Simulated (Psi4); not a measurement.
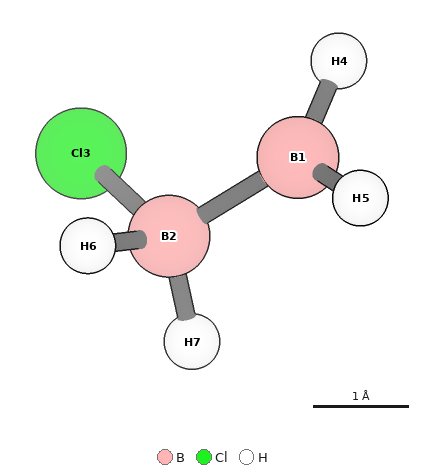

Fig. 1: The structure as given in the input (ball-and-stick view, seen at a tilt; atoms are numbered from 1 in the order of the input).

## Field calculation, with input and output: B$_{2}$H$_{4}$Cl (charge −1)

B$_{2}$H$_{4}$Cl, charge −1, SMILES B[BH2-]Cl, computed with SOS-MP2/6-311G, RHF, in an applied electric field (Psi4 1.11).

The geometry comes from this level: GFN2-xTB.

Output:
```
Psi4 1.11 release

   => Loading Basis Set <=

    Name: 6-311G
    Role: ORBITAL
    Keyword: BASIS

         ---------------------------------------------------------
                                   SCF
                              RHF Reference
                        1 Threads,   1525 MiB Core
         ---------------------------------------------------------

  ==> Geometry <==

    Molecular point group: c1
    Full point group: C1

    Geometry (in Angstrom), charge = -1, multiplicity = 1:

       Center              X                  Y                   Z               Mass
    ------------   -----------------  -----------------  -----------------  -----------------
         B           -0.832540000000    -0.102690000000    -0.575030000000    11.009305360000
         B            0.541540000000     0.210460000000     0.317780000000    11.009305360000
         CL           1.136380000000    -1.313640000000     1.363130000000    34.968852682000
         H           -1.443690000000    -1.119080000000    -0.629330000000     1.007825032230
         H           -1.303990000000     0.752440000000    -1.259920000000     1.007825032230
         H            0.393860000000     1.085900000000     1.146030000000     1.007825032230
         H            1.508450000000     0.486610000000    -0.362670000000     1.007825032230

  Running in c1 symmetry.

  Rotational constants: A =      0.96497  B =      0.09154  C =      0.08526 [cm^-1]
  Rotational constants: A =  28929.00169  B =   2744.29444  C =   2556.06140 [MHz]
  Nuclear repulsion =   72.755456708253050

  Charge       = -1
  Multiplicity = 1
  Electrons    = 32
  Nalpha       = 16
  Nbeta        = 16

  ==> Algorithm <==

  SCF Algorithm Type is PK.
  DIIS enabled.
  MOM disabled.
  Fractional occupation disabled.
  Guess Type is SAD.
  Energy threshold   = 1.00e-08
  Density threshold  = 1.00e-08
  Integral threshold = 1.00e-12

  ==> Primary Basis <==

  Basis Set: 6-311G
    Blend: 6-311G
    Number of shells: 37
    Number of basis functions: 59
    Number of Cartesian functions: 59
    Spherical Harmonics?: true
    Max angular momentum: 1

  ==> Integral Setup <==

  Using in-core PK algorithm.
   Calculation information:
      Number of atoms:                   7
      Number of AO shells:              37
      Number of primitives:             75
      Number of atomic orbitals:        59
      Number of basis functions:        59

      Integral cutoff                 1.00e-12
      Number of threads:                 1

  Performing in-core PK
  Using 3134670 doubles for integral storage.
  We computed 220471 shell quartets total.
  Whereas there are 247456 unique shell quartets.

  ==> DiskJK: Disk-Based J/K Matrices <==

    J tasked:                  Yes
    K tasked:                  Yes
    wK tasked:                  No
    Memory [MiB]:             1144
    Schwarz Cutoff:          1E-12

  Perturbing V by 0.010000 mu(z).
  Minimum eigenvalue in the overlap matrix is 4.3917464768E-03.
  Reciprocal condition number of the overlap matrix is 7.7677350658E-04.
    Using symmetric orthogonalization.

  ==> Pre-Iterations <==

  SCF Guess: Superposition of Atomic Densities via on-the-fly atomic UHF (no occupation information).

   -------------------------
    Irrep   Nso     Nmo
   -------------------------
     A         59      59
   -------------------------
    Total      59      59
   -------------------------

  ==> Iterations <==

                        Total Energy        Delta E     RMS |[F,P]|

   @RHF iter SAD:  -510.28256533751630   -5.10283e+02   0.00000e+00
   @RHF iter   1:  -511.14724184463273   -8.64677e-01   5.00063e-03 ADIIS/DIIS
   @RHF iter   2:  -511.21187793010461   -6.46361e-02   1.66930e-03 ADIIS/DIIS
   @RHF iter   3:  -511.21835306013821   -6.47513e-03   3.38860e-04 SOSCF, nmicro=5
   @RHF iter   4:  -511.21920684091464   -8.53781e-04   5.60055e-06 SOSCF, nmicro=5
   @RHF iter   5:  -511.21920694309279   -1.02178e-07   9.89719e-08 SOSCF, nmicro=5
   @RHF iter   6:  -511.21920694312371   -3.09228e-11   2.25398e-09 SOSCF, nmicro=conv
  Energy and wave function converged.

  ==> Post-Iterations <==

    Orbital Energies [Eh]
    ---------------------

    Doubly Occupied:

       1A   -104.596707     2A    -10.324888     3A     -7.793036
       4A     -7.790783     5A     -7.790754     6A     -7.398176
       7A     -7.373143     8A     -0.862021     9A     -0.543273
      10A     -0.445723    11A     -0.316149    12A     -0.302380
      13A     -0.271520    14A     -0.253587    15A     -0.208683
      16A     -0.189159

    Virtual:

      17A      0.264263    18A      0.359509    19A      0.372277
      20A      0.384706    21A      0.410283    22A      0.419157
      23A      0.457213    24A      0.550483    25A      0.566189
      26A      0.616337    27A      0.620559    28A      0.626162
      29A      0.640303    30A      0.678727    31A      0.682910
      32A      0.696220    33A      0.858600    34A      0.890389
      35A      0.897463    36A      0.930654    37A      0.950260
      38A      1.021277    39A      1.385632    40A      2.254106
      41A      2.289608    42A      2.315173    43A      2.416804
      44A      2.479029    45A      2.536371    46A      2.702455
      47A      2.721302    48A      2.774261    49A      2.794498
      50A      2.893035    51A      2.922659    52A      2.959832
      53A     10.536397    54A     15.028577    55A     15.281819
      56A     26.500315    57A     26.535692    58A     26.793474
      59A    219.383830

    Final Occupation by Irrep:
              A
    DOCC [    16 ]
    NA   [    16 ]
    NB   [    16 ]

  @RHF Final Energy:  -511.21920694312371

   => Energetics <=

    Nuclear Repulsion Energy =             72.7554567082530497
    One-Electron Energy =                -855.0293641694156577
    Two-Electron Energy =                 271.0547005180388851
    Total Energy =                       -511.2192069431237087

Computation Completed

Properties will be evaluated at   0.000000,   0.000000,   0.000000 [a0]

Properties computed using the SCF density matrix

 Multipole Moments:

 ------------------------------------------------------------------------------------
     Multipole            Electronic (a.u.)      Nuclear  (a.u.)        Total (a.u.)
 ------------------------------------------------------------------------------------

 L = 1.  Multiply by 2.5417464519 to convert [e a0] to [Debye]
 Dipole X            :        -33.5364443           32.1595293           -1.3769150
 Dipole Y            :         39.9935124          -38.9040941            1.0894183
 Dipole Z            :        -41.0172813           39.2705309           -1.7467504
 Magnitude           :                                                    2.4766639

 ------------------------------------------------------------------------------------

	total time  =          1 seconds =       0.02 minutes
 MINTS: Wrapper to libmints.

   Calculation information:
      Number of threads:                 1
      Number of atoms:                   7
      Number of AO shells:              37
      Number of SO shells:              37
      Number of primitives:             75
      Number of atomic orbitals:        59
      Number of basis functions:        59

      Number of irreps:                  1
      Integral cutoff                 1.00e-12
      Number of functions per irrep: [  59 ]

 OEINTS: Overlap, kinetic, potential, dipole, and quadrupole integrals
         stored in file 35.

      Computing two-electron integrals...done
      Computed 1401091 non-zero two-electron integrals.
        Stored in file 33.

  Module OCC Options:
  ----------------------------------------------------------------------------
  ACTIVE                        => (empty)
  BASIS_RELATIVISTIC            => (empty)
  BENCH                         => (empty)
  CACHELEVEL                    => (empty)
  CCL_ENERGY                    => (empty)
  CC_MAXITER                    => (empty)
  CC_TYPE                       => (empty)
  CEPA_OS_SCALE                 => (empty)
  CEPA_SOS_SCALE                => (empty)
  CEPA_SS_SCALE                 => (empty)
  CEPA_TYPE                     => (empty)
  CI_TYPE                       => (empty)
  CUBEPROP_BASIS_FUNCTIONS      => (empty)
  CUBEPROP_FILEPATH             => (empty)
  CUBEPROP_ISOCONTOUR_THRESHOLD => (empty)
  CUBEPROP_ORBITALS             => (empty)
  CUBEPROP_TASKS                => (empty)
  CUBIC_BASIS_TOLERANCE         => (empty)
  CUBIC_BLOCK_MAX_POINTS        => (empty)
  CUBIC_GRID_OVERAGE            => (empty)
  CUBIC_GRID_SPACING            => (empty)
  CUTOFF                        => (empty)
  DDX                           => (empty)
  DEBUG                         => (empty)
  DERTYPE                       => (empty)
  DF_BASIS_CC                   => (empty)
  DIE_IF_NOT_CONVERGED          => (empty)
  DIIS_MAX_VECS                 => (empty)
  DIIS_MIN_VECS                 => (empty)
  DKH_ORDER                     => (empty)
  DOCC                          => (empty)
  DO_DIIS                       => (empty)
  DO_LEVEL_SHIFT                => (empty)
  DO_SCS                        => (empty)
  DO_SOS                        => (empty)
  E3_SCALE                      => (empty)
  EA_POLES                      => (empty)
  EKT_EA                        => (empty)
  EKT_IP                        => (empty)
  EP_EA_POLES                   => (empty)
  EP_IP_POLES                   => (empty)
  EP_MAXITER                    => (empty)
  EXTERNAL_POTENTIAL_SYMMETRY   => (empty)
  E_CONVERGENCE                 => 1e-06           !
  FREEZE_CORE                   => 1               !
  FREEZE_CORE_POLICY            => (empty)
  FROZEN_DOCC                   => (empty)
  FROZEN_UOCC                   => (empty)
  INTEGRAL_PACKAGE              => (empty)
  IP_POLES                      => (empty)
  LEVEL_SHIFT                   => (empty)
  LITERAL_CFOUR                 => (empty)
  LS_THC_BASIS_TOLERANCE        => (empty)
  LS_THC_DF                     => (empty)
  LS_THC_PRUNING_SCHEME         => (empty)
  LS_THC_RADIAL_POINTS          => (empty)
  LS_THC_SPHERICAL_POINTS       => (empty)
  LS_THC_S_EPSILON              => (empty)
  LS_THC_WEIGHTS_TOLERANCE      => (empty)
  MAT_NUM_COLUMN_PRINT          => (empty)
  MAX_MOGRAD_CONVERGENCE        => (empty)
  MAX_RADIAL_MOMENT             => (empty)
  MBIS_D_CONVERGENCE            => (empty)
  MBIS_MAXITER                  => (empty)
  MBIS_PRUNING_SCHEME           => (empty)
  MBIS_RADIAL_POINTS            => (empty)
  MBIS_SPHERICAL_POINTS         => (empty)
  MOGRAD_DAMPING                => (empty)
  MOLDEN_WITH_VIRTUAL           => (empty)
  MO_MAXITER                    => (empty)
  MO_READ                       => (empty)
  MO_STEP_MAX                   => (empty)
  MO_WRITE                      => (empty)
  MP2_OS_SCALE                  => (empty)
  MP2_SOS_SCALE                 => (empty)
  MP2_SOS_SCALE2                => (empty)
  MP2_SS_SCALE                  => (empty)
  MP2_TYPE                      => CONV            !
  MP_TYPE                       => (empty)
  NAT_ORBS                      => (empty)
  NUM_FROZEN_DOCC               => (empty)
  NUM_FROZEN_UOCC               => (empty)
  NUM_GPUS                      => (empty)
  OCC_ORBS_PRINT                => (empty)
  OEPROP                        => (empty)
  OPT_METHOD                    => (empty)
  ORBITAL_OPTIMIZER_PACKAGE     => (empty)
  ORB_OPT                       => FALSE           !
  ORB_RESP_SOLVER               => (empty)
  ORTH_TYPE                     => (empty)
  OS_SCALE                      => (empty)
  PARENT_SYMMETRY               => (empty)
  PCG_BETA_TYPE                 => (empty)
  PCG_CONVERGENCE               => (empty)
  PCG_MAXITER                   => (empty)
  PCM                           => (empty)
  PE                            => (empty)
  PRINT                         => (empty)
  PRINT_NOONS                   => (empty)
  PROPERTIES                    => (empty)
  PROPERTIES_ORIGIN             => (empty)
  PUREAM                        => (empty)
  QC_MODULE                     => (empty)
  RAS1                          => (empty)
  RAS2                          => (empty)
  RAS3                          => (empty)
  RAS4                          => (empty)
  RELATIVISTIC                  => (empty)
  RELAXED                       => (empty)
  REMP_A                        => (empty)
  RESTRICTED_DOCC               => (empty)
  RESTRICTED_UOCC               => (empty)
  RMS_MOGRAD_CONVERGENCE        => (empty)
  R_CONVERGENCE                 => (empty)
  SCF_TYPE                      => (empty)
  SCREENING                     => (empty)
  SCS_TYPE                      => (empty)
  SOCC                          => (empty)
  SOS_TYPE                      => (empty)
  SPIN_SCALE_TYPE               => SOS             !
  SS_SCALE                      => (empty)
  SYMMETRIZE                    => (empty)
  TPDM_ABCD_TYPE                => (empty)
  WFN                           => (empty)
  WFN_TYPE                      => OMP2            !
  WRITER_FILE_LABEL             => (empty)
  ZORA_BASIS_TOLERANCE          => (empty)
  ZORA_NR_DEBUG                 => (empty)
  ZORA_PRUNING_SCHEME           => (empty)
  ZORA_RADIAL_POINTS            => (empty)
  ZORA_SPHERICAL_POINTS         => (empty)

 ==============================================================================
 ==============================================================================
 ==============================================================================

                             MP2

 ==============================================================================
 ==============================================================================
 ==============================================================================

	MO spaces per irreps...

	IRREP   FC    OCC   VIR  FV
	==============================
	   A     7     9    43    0
	==============================

	Memory is   1600 MB
	Cost of iabc is      8 MB
	Cost of abcd is     24 MB
	Switching to the incore algorithm for iabc..
	Switching to the incore algorithm for abcd..

	Computing MP2 energy using SCF MOs (Canonical MP2)...
	==============================================================================
	Nuclear Repulsion Energy (a.u.)    :    72.75545670825305
	SCF Energy (a.u.)                  :  -511.21920694312371
	REF Energy (a.u.)                  :  -511.21920694312371
	Alpha-Alpha Contribution (a.u.)    :    -0.01662502668876
	Alpha-Beta Contribution (a.u.)     :    -0.14105500907508
	Beta-Beta Contribution (a.u.)      :    -0.01662502668876
	Scaled_SS Correlation Energy (a.u.):    -0.01108335112584
	Scaled_OS Correlation Energy (a.u.):    -0.16926601089009
	SCS-MP2 Total Energy (a.u.)        :  -511.39955630513970
	SOS-MP2 Total Energy (a.u.)        :  -511.38847295401382
	SCSN-MP2 Total Energy (a.u.)       :  -511.27772703706819
	SCS-MP2-VDW Total Energy (a.u.)    :  -511.41638238142855
	SOS-PI-MP2 Total Energy (a.u.)     :  -511.41668395582883
	MP2 Correlation Energy (a.u.)      :    -0.17430506245259
	MP2 Total Energy (a.u.)            :  -511.39351200557633
	==============================================================================

	total time  =          0 seconds =       0.00 minutes
```

Standard output:
```
total energy -511.38847295 hartree = -13915.58913 eV
CURRENT CORRELATION ENERGY                         -0.1692660109
CURRENT ENERGY                                   -511.3884729540
CURRENT REFERENCE ENERGY                         -511.2192069431
DD SOLVATION ENERGY                                 0.0000000000
HF KINETIC ENERGY                                 511.4797331596
HF POTENTIAL ENERGY                             -1022.6989401027
HF TOTAL ENERGY                                  -511.2192069431
HF VIRIAL RATIO                                     1.9994906422
MP2 CORRELATION ENERGY                             -0.1743050625
MP2 DOUBLES ENERGY                                 -0.1743050625
MP2 OPPOSITE-SPIN CORRELATION ENERGY               -0.1410550091
MP2 SAME-SPIN CORRELATION ENERGY                   -0.0332500534
MP2 SINGLES ENERGY                                  0.0000000000
MP2 TOTAL ENERGY                                 -511.3935120056
NUCLEAR REPULSION ENERGY                           72.7554567083
ONE-ELECTRON ENERGY                              -855.0293641694
PCM POLARIZATION ENERGY                             0.0000000000
PE ENERGY                                           0.0000000000
SCF ITERATION ENERGY                             -511.2192069431
SCF ITERATIONS                                      6.0000000000
SCF TOTAL ENERGY                                 -511.2192069431
SCS(N)-MP2 CORRELATION ENERGY                      -0.0585200939
SCS(N)-MP2 TOTAL ENERGY                          -511.2777270371
SCS-MP2 CORRELATION ENERGY                         -0.1803493620
SCS-MP2 TOTAL ENERGY                             -511.3995563051
SCS-MP2-VDW CORRELATION ENERGY                     -0.1971754383
SCS-MP2-VDW TOTAL ENERGY                         -511.4163823814
SOS-MP2 CORRELATION ENERGY                         -0.1692660109
SOS-MP2 TOTAL ENERGY                             -511.3884729540
SOS-PI-MP2 CORRELATION ENERGY                      -0.1974770127
SOS-PI-MP2 TOTAL ENERGY                          -511.4166839558
TWO-ELECTRON ENERGY                               271.0547005180
```

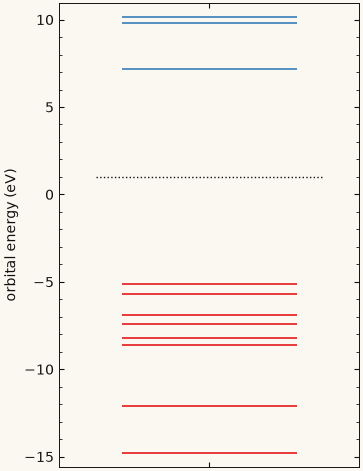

Fig. 2: Orbital energies near the frontier (SCF reference); the dotted line parts filled from empty levels, and levels within 0.02 eV of each other stand side by side. Highest filled −5.15 eV, lowest empty 7.19 eV, 12.34 eV apart.

This output came from the following input.

Input file (calc.py):
```python
import psi4

psi4.set_memory(1600000000)
psi4.set_num_threads(1)
psi4.set_output_file('output.dat', False)

with open('b2clh4.xyz') as f:
    atoms = ''.join(f.readlines()[2:])
molecule = psi4.geometry('-1 1\n' + atoms + 'symmetry c1\nno_reorient\nno_com')

psi4.set_options({
    'basis': '6-311G',
    'freeze_core': True,
    'mp2_type': 'conv',
    'perturb_h': True,
    'perturb_with': 'dipole',
    'perturb_dipole': [0.0, 0.0, 0.01],
    'soscf': True,
    'df_basis_scf': 'cc-pvtz-jkfit',
    'df_scf_guess': False,
})

E, wfn = psi4.energy('sos-mp2', molecule=molecule, return_wfn=True)
print(f'total energy {E:.8f} hartree = {E * 27.211386:.5f} eV')
for k, v in sorted(psi4.core.scalar_variables().items()):
    print(f'{k:45s} {v:18.10f}')
```

File b2clh4.xyz:
```
7
B2ClH4
B     -0.832540    -0.102690    -0.575030
B      0.541540     0.210460     0.317780
Cl     1.136380    -1.313640     1.363130
H     -1.443690    -1.119080    -0.629330
H     -1.303990     0.752440    -1.259920
H      0.393860     1.085900     1.146030
H      1.508450     0.486610    -0.362670
```

Run as:
```bash
python calc.py
```

Key numbers:

| quantity | value |
| --- | --- |
| outcome | converged |
| total energy | −511.388473 hartree |
| SCF energy | −511.219207 hartree |
| MP2 energy | −511.393512 hartree |
| correlation energy | −0.169266 hartree |
| basis functions | 59 |
| HOMO of the SCF reference | −5.15 eV |
| LUMO of the SCF reference | 7.19 eV |
| hardware | 1 thread of Intel Xeon @ 2.50GHz (Skylake/Cascade Lake), 16 GiB of memory available, shared host |
| wall time | 4.2 s |
| peak memory | 0.23 GiB |

Remarks:

Settings chosen away from the usual ones: soscf set to true; df_basis_scf set to cc-pvtz-jkfit; df_scf_guess set to false.
